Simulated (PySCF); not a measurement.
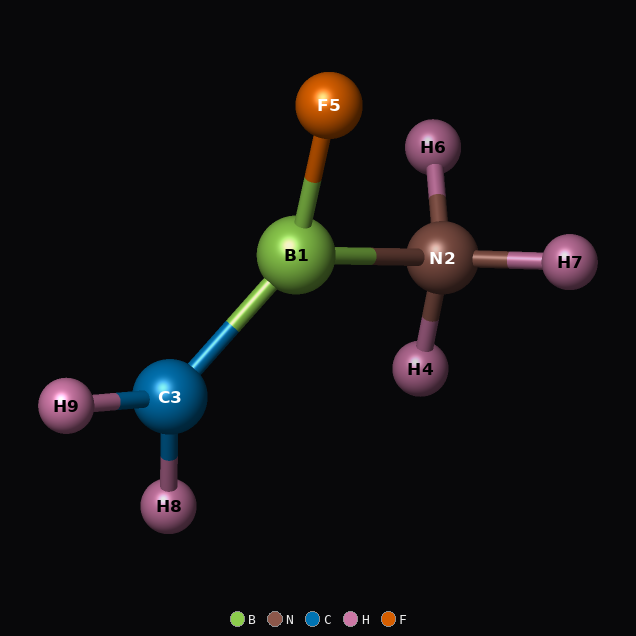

Numbered structure. Computed geometry: PBE0-D4/def2-TZVP optimisation. No frequency run is at hand to confirm it as a minimum.

Question: What is the geometry at B1?

Answer: B1 has 3 neighbours (N2 at 1.60, C3 at 1.42, F5 at 1.36 Å); the arrangement is trigonal planar.

Question: What is the geometry at C3?

Answer: C3 has 3 neighbours (B1 at 1.42, H8 at 1.09, H9 at 1.08 Å); the arrangement is trigonal planar.

Question: What is the geometry at N2?

Answer: N2 has 4 neighbours (B1 at 1.60, H4 at 1.02, H6 at 1.02, H7 at 1.02 Å); the arrangement is tetrahedral.

The PBE0-D4/def2-TZVP run behind this (9 atoms in its input) took 3.5 min on 4 threads of virtual AMD Turin. The host was shared with other jobs, which can slow a run.
